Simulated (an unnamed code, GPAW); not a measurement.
# Ballistic transport through ethane-1,2-dithiol between two Ir chains, from relaxation to T(E), part 2 of 4

Aim: the conductance of ethane-1,2-dithiol between two Ir chains after relaxation, and whether geometry, basis or functional moves it most.

GPAW 26.7.0 and the unnamed code; unnamed-code plane waves; relaxation of the junction with the lead ends held; PAW set soft_1 (the session's first sound run).

So far: The structure; Relaxation.

## Step 2: Relaxation (continued)

Relaxation path (22 of 25):

```
step  energy less that of the first step (eV)  largest force component (eV/Å)
   1                                   0.0000                          3.4816
   2                                  -0.7834                          1.6393
   3                                  -1.2838                          0.7888
   4                                  -1.7267                          0.5700
   6                                  -2.2864                          0.3643
   7                                  -2.5171                          0.1820
   8                                  -2.6625                          0.1497
   9                                  -2.7617                          0.1339
  10                                  -2.8306                          0.0906
  11                                  -2.8520                          0.3978
  12                                  -2.8724                          0.2071
  14                                  -2.8893                          0.0819
  15                                  -2.8989                          0.0577
  16                                  -2.9018                          0.1153
  17                                  -2.9022                          0.1757
  18                                  -2.9050                          0.0898
  19                                  -2.9075                          0.0127
  20                                  -2.9075                          0.0128
  22                                  -2.9087                          0.0366
  23                                  -2.9092                          0.0247
  24                                  -2.9096                          0.0210
  25                                  -2.9097                          0.0177
```

Relaxation step 14 was tried and not accepted.

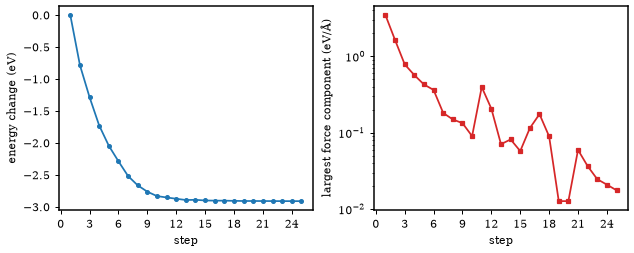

Energy and largest force along the relaxation.

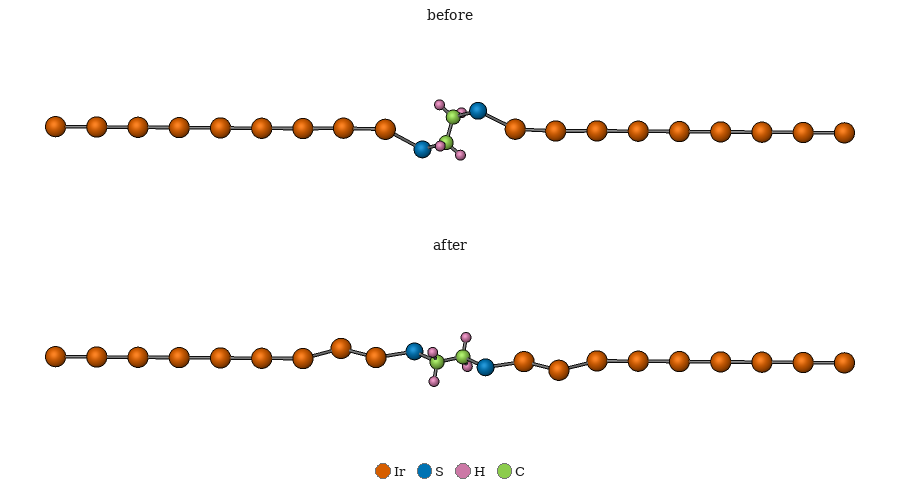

The structure before and after the relaxation, drawn at the same scale.

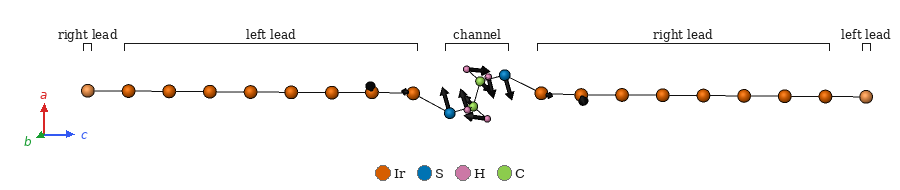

Displacements in the relaxation, scaled; the longest in the cell stands for 1.61 Å. Some periodic images of atoms are drawn too.

The atoms that moved most (Å):

```
atom      dx      dy      dz  length
  S9   1.549   0.016  -0.444   1.611
 H15   0.232   0.654  -1.391   1.555
 H10  -0.172  -0.679   1.388   1.554
 S16  -1.462   0.079   0.426   1.525
 H11   1.314   0.072  -0.410   1.378
 H14  -1.315   0.016   0.329   1.355
Ir18  -0.445   1.096   0.324   1.227
 Ir7   0.473  -1.071  -0.279   1.204
```

The relaxed structure:

```cif
data_structure
_symmetry_space_group_name_H-M 'P 1'
_symmetry_Int_Tables_number 1
_cell_length_a 9.3330
_cell_length_b 9.0000
_cell_length_c 41.7074
_cell_angle_alpha 90.000
_cell_angle_beta 90.000
_cell_angle_gamma 90.000
_cell_volume 3503.30
loop_
_atom_site_label
_atom_site_type_symbol
_atom_site_fract_x
_atom_site_fract_y
_atom_site_fract_z
_atom_site_occupancy
Ir1 Ir 0.50000 0.50000 0.02757 1
Ir2 Ir 0.50000 0.50000 0.08272 1
Ir3 Ir 0.50000 0.50000 0.13787 1
Ir4 Ir 0.50000 0.50000 0.19301 1
Ir5 Ir 0.50000 0.50000 0.24816 1
Ir6 Ir 0.50000 0.50000 0.30330 1
Ir7 Ir 0.55504 0.38214 0.35093 1
Ir8 Ir 0.50856 0.47965 0.40043 1
S9 S 0.54237 0.40590 0.44982 1
H10 H 0.62967 0.43746 0.51962 1
H11 H 0.55097 0.63957 0.48082 1
C12 C 0.48778 0.53776 0.48379 1
C13 C 0.51592 0.46367 0.51629 1
H14 H 0.45257 0.36200 0.51929 1
H15 H 0.37401 0.56375 0.48043 1
S16 S 0.46211 0.59580 0.55028 1
Ir17 Ir 0.49343 0.52049 0.59964 1
Ir18 Ir 0.44949 0.62005 0.64908 1
Ir19 Ir 0.50000 0.50000 0.69670 1
Ir20 Ir 0.50000 0.50000 0.75184 1
Ir21 Ir 0.50000 0.50000 0.80699 1
Ir22 Ir 0.50000 0.50000 0.86213 1
Ir23 Ir 0.50000 0.50000 0.91728 1
Ir24 Ir 0.50000 0.50000 0.97243 1
```

This step gave:

```yaml
free_energy: -193301.0869 eV
smearing_term_ts: 1.561 eV
symmetry_operations: 1
```

The relaxation lowered the energy of the cell by 2.91 eV.

## Step 3: Plane waves, PBE

Plane waves give the reference curve, free of the bias of atom-centred orbitals.

This step: unnamed-code plane waves; Landauer transmission by layers, zero bias; PAW set soft_1 (unnamed code).

The input, input.yaml:

```yaml
crystal:
  lattice:
    - [9.3330271428, 0.0, 0.0]
    - [0.0, 9.0, 0.0]
    - [0.0, 0.0, 41.7073722623]
  atoms:
    - { symbol: Ir, position: [0.5, 0.5, 0.0275730629] }
    - { symbol: Ir, position: [0.5, 0.5, 0.0827191888] }
    - { symbol: Ir, position: [0.5, 0.5, 0.1378653146] }
    - { symbol: Ir, position: [0.5, 0.5, 0.1930114405] }
    - { symbol: Ir, position: [0.5, 0.5, 0.2481575664] }
    - { symbol: Ir, position: [0.5, 0.5, 0.3033036922] }
    - { symbol: Ir, position: [0.5550366044, 0.3821367065, 0.3509272974] }
    - { symbol: Ir, position: [0.5085583689, 0.4796496725, 0.4004347975] }
    - { symbol: S, position: [0.5423740408, 0.4059001969, 0.449818067] }
    - { symbol: H, position: [0.6296744707, 0.4374565845, 0.5196210682] }
    - { symbol: H, position: [0.5509706711, 0.6395671245, 0.4808177298] }
    - { symbol: C, position: [0.4877843908, 0.5377577988, 0.4837941128] }
    - { symbol: C, position: [0.5159195206, 0.4636740164, 0.5162886248] }
    - { symbol: H, position: [0.4525692571, 0.3619981397, 0.5192927794] }
    - { symbol: H, position: [0.3740063568, 0.5637537349, 0.4804293387] }
    - { symbol: S, position: [0.4621065194, 0.5957971772, 0.5502813031] }
    - { symbol: Ir, position: [0.4934279926, 0.5204913273, 0.5996398479] }
    - { symbol: Ir, position: [0.449487119, 0.620053494, 0.6490750125] }
    - { symbol: Ir, position: [0.5, 0.5, 0.6966963078] }
    - { symbol: Ir, position: [0.5, 0.5, 0.7518424336] }
    - { symbol: Ir, position: [0.5, 0.5, 0.8069885595] }
    - { symbol: Ir, position: [0.5, 0.5, 0.8621346854] }
    - { symbol: Ir, position: [0.5, 0.5, 0.9172808112] }
    - { symbol: Ir, position: [0.5, 0.5, 0.9724269371] }
kpoints:
  mp_grid: { grid: [1, 1, 2] }
hamiltonian:
  xc: pbe
  pseudopotentials: { kind: paw, paw: { folder: soft_1 } }
scf:
  occupations: { method: fermi_dirac, width: 0.1 }
output:
  transmission:
    leads: [[0, 1]]
    e_range: [-2, 2]
    de: 0.025
    kmesh: [1, 1]
    reduced_basis: true
  write_potential: true
  write_density: true
  volumetric_format: npy
```

Started as:

```console
$ dft run input.yaml --threads 4 --pin off --max-ram 8192MiB --backend cpu --events-out ev --progress --plain --runs-dir out
```

Numbers of over 12 decimals in the logs are rounded to 6 here.

The log of the run:

```text
[...]
Crystal: 24 atoms, lattice volume = 3503.304 Å³
Basis set: ecut = 420 eV, 68511 PW (Γ)
Bands: 178, of which v1, the nominal top of the filled ones, is band 148 counted from 1 (147 counted from 0)
Symmetry: 1 space group operations
[...]
k-points: 2
[...]
SCF iter   1: F=—  HF=-193308.162288 eV  |F-HF|=—  |Δ(HF+E_count)|=         —  Δρ=2.71e-2  dr2=5.64e1  ethr=3.10e-3  ⟨swp⟩=8.0  Hψ=1521  notcnv=0  defer=1
[...]
SCF iter  13: F=-193301.086822 eV  HF=-193301.086822 eV  |F-HF|=4.68e-8  |Δ(HF+E_count)|=   9.87e-9  Δρ=9.35e-7  dr2=6.07e-8  ethr=3.38e-11  ⟨swp⟩=16.0  Hψ=1046  notcnv=0
SCF 1 converged in 13 iterations: F = -193301.086822 eV  dr2 = 6.07e-8
[...]
transmission: 52 of 312 steps passed
transmission: 104 of 312 steps passed
[...]
transmission: 312 of 312 steps passed
WARN: The output density's exchange-correlation potential varies sharply where the density is thin. Do not read a vacuum level from v_tot or v_xc, or from such a field of the output density. On a cell that repeats whose density bears no net charge and no dipole along the vacuum's axis use v_es (v_loc + v_h of the components); under efield.dipole_correction with no amplitude use v_es + v_field, which holds any externa [...]
SCF converged after 13 iterations
Free energy (F): -193301.086822 eV
[...]
Internal energy: -193299.526004 eV  (E = F + TS)
E sigma→0 (E₀):  -193300.306413 eV
Entropy (-TS):   -1.560818 eV (-65.034 meV/atom)
Fermi energy:    -3.325079 eV
[...]
--- Band table (eV) ---
  k-point 0: bands = [... 144 lower, -3.4754, -3.4223, -3.3977, -3.3615, -3.3019, -3.2990, -3.2973, -3.1893, ... 26 higher]
  k-point 1: bands = [... 144 lower, -3.4546, -3.4239, -3.3461, -3.3401, -3.3020, -3.2957, -3.2955, -3.2072, ... 26 higher]
--- Transmission ---
  basis      : 737 plane waves across, 52 finite elements along
  points     : 1, standing for a mesh of 1 x 1
  filling    : by the input's occupations and mesh, since the crystals that have channels conduct as metals do. If one of these is a semiconductor, that mesh has misplaced its level
  energies   : 161 from -2.000000 to 2.000000 eV about the Fermi level, 0.025000 eV apart; the leads are filled to 0.000000 eV, and channels, transmission and decay are at 0.000000 eV
  crystal 0  : Ir1, at the sites [0, 1], period 2.3000 Å, over 27.60 Å; its Hamiltonian steps by up to 13.5 meV
    offset         : up to 0.0000 Å between an atom of the period and one for which it stands
    filled         : 7.2 meV over the level at which it is neutral
    channels       : 6.000000e0 a spin
    conductance    : 5.3407e14 S/m² at 300 K; may be off by some 0.0 % by where its bands' edges are placed, 0.8 % from the distance to neutral
  junction   : crystal 0 to crystal 0, 0.70 to 40.11 Å
    transmission   : 2.741100e-1 a spin
    error estimate : 1.395157e-4 a spin from the reduction of the transverse basis, at the most 2.279357e-3 at -2.000000 eV
    conductance    : 2.4210e13 S/m² at 300 K (2.4174e13 on every other energy)
    error estimate : 0.1 % from the energy spacing and 0.0 % from band edges of the leads and from resonances (wavevectors taken as independent; lower de), 0.1 % from the reduction of the transverse basis, 5.6 % from the steps of its leads' Hamiltonians or their offsets (lay more layers), 0.4 % from the distance to neutral
    resistance     : 3.9434e-2 Ω µm² beyond half of each lead's own
```

It took 1.9 min on 4 threads of AMD EPYC 9R14 (Zen 4), shared host; peak memory 5.7 GiB; 5.4 min of CPU time.

Reading the cycles: dr2 is the Hartree energy of the density residual (eV), the measure of convergence; HF is the Harris–Foulkes estimate of the energy, which meets the free energy F at convergence.

Numbers from this step:

```
free energy                                             : -193301.0868 eV
lead level                                              : 0 eV from the Fermi level
transmission at the Fermi level (one spin)              : 0.2741
open channels of the lead at the Fermi level (one spin) : 6
step of the potential along the lead                    : 13.5 meV
offset of the lead                                      : 0 Å
filling of the lead less its bulk value, in size        : 7.2 meV
conductance                                             : 0.2625 G₀
```

One spin. Transmission, zone mean against energy, zero at the Fermi level:

```csv
energy (eV),"transmission, zone mean"
-2.0000,0.934
-1.7500,0.116
-1.5500,0.286
-1.5000,0.214
-1.2500,0.0458
-1.0000,0.0733
-0.7500,0.671
-0.7000,0.701
-0.5000,0.459
-0.2500,0.241
0.0000,0.274
0.2500,0.321
0.5000,0.590
0.7500,0.240
1.0000,0.128
1.2500,0.0954
1.5000,0.102
1.7500,0.122
2.0000,0.120
```

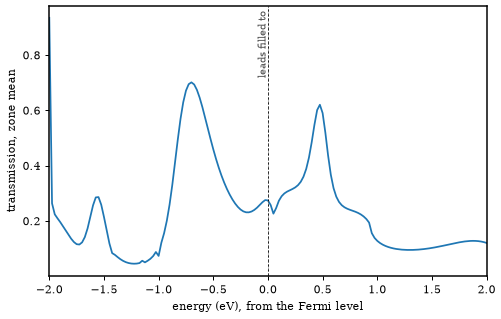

Transmission, zone mean against energy.

One spin. Open channels, zone mean against energy, zero at the Fermi level:

```
energy (eV)  open channels, zone mean
     -2.000                         3
     -1.800                         4
     -1.600                         4
     -1.400                         6
     -1.200                         6
     -1.000                         6
     -0.800                         6
     -0.600                         6
     -0.400                         6
     -0.200                         6
      0.000                         6
      0.200                         4
      0.400                         4
      0.600                         4
      0.800                         4
      1.000                         3
      1.200                         3
      1.400                         3
      1.600                         3
      1.800                         3
      2.000                         3
```

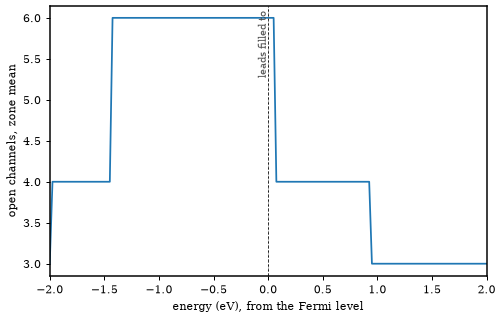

Open channels, zone mean, plotted against energy.

Crystal 0, spin -, k parallel (0, 0); distinct values, listed up to 1.5 1/Å. The Im kz of the slowest decaying states by energy, zero at the Fermi level:

```
energy (eV)  decay 1 (Å⁻¹)  decay 2 (Å⁻¹)  decay 3 (Å⁻¹)  decay 4 (Å⁻¹)
     -2.000         0.0318          0.550          0.550           1.33
     -1.500          0.187          0.188           1.28           1.28
     -1.000           1.22           1.23           1.29           1.40
     -0.500           1.17           1.18           1.24           1.35
      0.000           1.11           1.12           1.18           1.30
      0.500          0.413          0.413           1.06           1.06
      1.000         0.0999          0.567          0.567          0.993
      1.500          0.284          0.665          0.929          0.937
      2.000          0.372          0.735          0.735          0.861
```

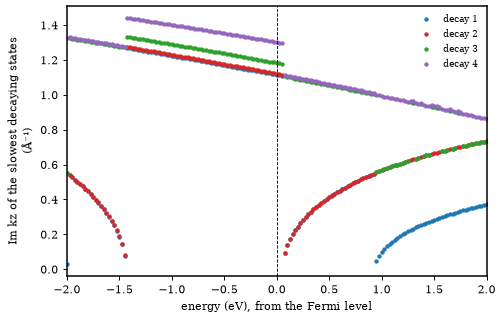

Im kz of the slowest decaying states against energy.

Crystal 0, spin -, k parallel (0, 0). Table of Re kz of states that move upwards by energy, zero at the Fermi level:

```
energy (eV)  channel 1 (Å⁻¹)  channel 2 (Å⁻¹)  channel 3 (Å⁻¹)  channel 4 (Å⁻¹)  channel 5 (Å⁻¹)  channel 6 (Å⁻¹)
     -2.000           -0.681           -0.680            0.707                -                -                -
     -1.500           -0.601           -0.600            0.415            0.749                -                -
     -1.000           -0.526           -0.525            0.527            0.527            0.592            0.795
     -0.500           -0.452           -0.451            0.721            0.827            0.827            0.855
      0.000           -0.380           -0.379            0.806            0.952             1.21             1.21
      0.500           -0.308           -0.307            0.859             1.09                -                -
      1.000           -0.233           -0.233            0.902                -                -                -
      1.500           -0.153           -0.152            0.941                -                -                -
      2.000          -0.0500          -0.0481            0.979                -                -                -
```

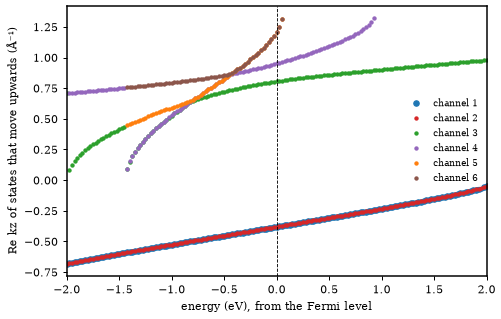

Re kz of states that move upwards, plotted against energy.

The electrostatic potential energy of an electron (with the applied field's), less the Fermi level, planar mean oscillates, so the rows of the table below give means over windows of 2.17 Å about each position, cut where the curve ends. Its first 14 maxima inside the range that stand out by 2 % of the span (Å: eV): 2.3: 5.27, 4.6: 5.26, 7.0: 5.24, 9.1: 5.20, 11.4: 5.11, 13.6: 4.55, 15.6: 4.65, 17.8: 4.73, 19.6: 4.13, 20.9: 4.31, 22.2: 4.13, 23.9: 4.73, 26.1: 4.64, 28.1: 4.55. Its first 14 minima: 1.2: 3.45, 3.5: 3.44, 5.8: 3.44, 8.1: 3.41, 10.4: 3.36, 12.7: 3.18, 14.6: 3.06, 16.7: 3.12, 18.8: 3.70, 20.1: 3.31, 21.6: 3.31, 22.9: 3.70, 25.1: 3.12, 27.1: 3.06.

Electrostatic potential energy of an electron (with the applied field's), less the Fermi level, planar mean against z; means over each step:

```
z (Å)  electrostatic potential energy of an electron (with the applied field's), less the Fermi level, planar mean (eV)
 1.08                                                                                                              4.30
 3.25                                                                                                              4.30
 5.42                                                                                                              4.31
 7.59                                                                                                              4.30
 9.77                                                                                                              4.27
11.93                                                                                                              4.17
14.11                                                                                                              3.76
16.27                                                                                                              3.84
18.45                                                                                                              4.14
20.62                                                                                                              3.77
22.79                                                                                                              3.97
24.95                                                                                                              3.87
27.12                                                                                                              3.83
29.30                                                                                                              4.04
31.46                                                                                                              4.20
33.63                                                                                                              4.25
35.80                                                                                                              4.29
37.98                                                                                                              4.30
40.15                                                                                                              4.33
```

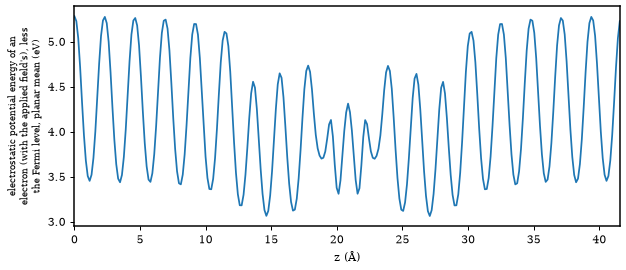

Electrostatic potential energy of an electron (with the applied field's), less the Fermi level, planar mean, plotted against z.

The valence density, planar mean oscillates, so the rows of the table below give means over windows of 2.5 Å about each position, cut where the curve ends. Its first 14 maxima inside the range that stand out by 2 % of the span (Å: e/Å³): 1.2: 0.174, 3.5: 0.174, 5.8: 0.173, 8.1: 0.173, 10.3: 0.173, 12.6: 0.173, 14.6: 0.174, 16.7: 0.176, 20.1: 0.0672, 21.7: 0.0672, 25.1: 0.177, 27.1: 0.174, 29.1: 0.173, 31.4: 0.173. Its first 14 minima: 2.3: 0.0267, 4.6: 0.0268, 7.0: 0.0270, 9.3: 0.0271, 11.4: 0.0274, 13.6: 0.0379, 15.6: 0.0344, 17.8: 0.0288, 20.9: 0.0360, 23.9: 0.0288, 26.1: 0.0345, 28.1: 0.0379, 30.3: 0.0274, 32.4: 0.0271.

The valence density, planar mean by z; means over each step:

```
z (Å)  valence density, planar mean (e/Å³)
  0.0                               0.0945
  2.5                               0.0934
  5.0                               0.0902
  7.5                               0.0867
 10.0                               0.0844
 12.5                               0.0856
 15.0                               0.0928
 17.5                               0.0819
 20.0                               0.0491
 22.5                               0.0488
 25.0                               0.0860
 27.5                               0.0983
 30.0                               0.0935
 32.5                               0.0947
 35.0                               0.0933
 37.5                               0.0903
 40.0                               0.0870
```

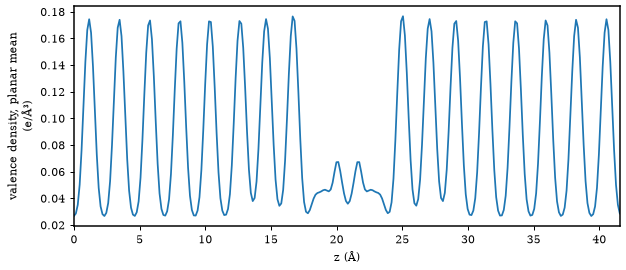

Valence density, planar mean, plotted against z.

The largest of the program's own error estimates on the conductance is 5.6 %. T at the Fermi level is 0.274 of 6 open channels a spin, without spin-orbit coupling, which is large for these atoms.

(Part 2 of 4 ends here.)

[Logs are printed without paths, hosts, clocks, repeated set-up lines and the standing remarks that a program may print on its own settings, such as how far it seeks lower states.]

[Hosts, paths, dates, database ids (printed as entryN), source tags and the programs' standing remarks are cut or masked in the printed files.]
